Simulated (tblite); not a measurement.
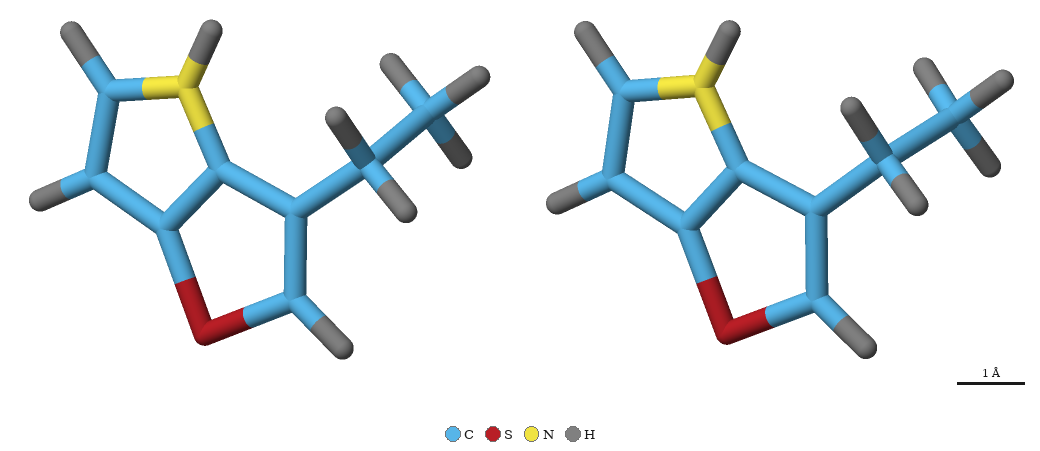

Two geometries of C$_{8}$H$_{9}$NS, drawn at one scale. One is the start of a relaxation, the other its converged end. Style: stick. Shown at a tilt.

These are results of GFN2-xTB geometry optimisation, gas phase in tblite, not measurements. 

### Which of the two is the end point?

The left one is the relaxed one. After 82 geometry steps the energy has fallen by 2.66 kcal/mol. The atom that moves furthest after the best rigid fit is an H atom (0.23 Å). Largest moves by element: H 0.23 Å, C 0.10 Å, N 0.06 Å, S 0.06 Å. Some distances before and after: C–C 1.394 → 1.360 Å, C–C 1.366 → 1.395 Å, C–S 1.717 → 1.740 Å, C–C 1.427 → 1.407 Å. Bond angles that change, for instance: C–N–H 128.7° → 125.5°, C–N–H 123.0° → 126.1°, C–C–H 131.2° → 129.1°. The run took 2.8 s on 1 thread of Intel(R) Xeon(R) Processor @ 2.50GHz, with other jobs on the host.
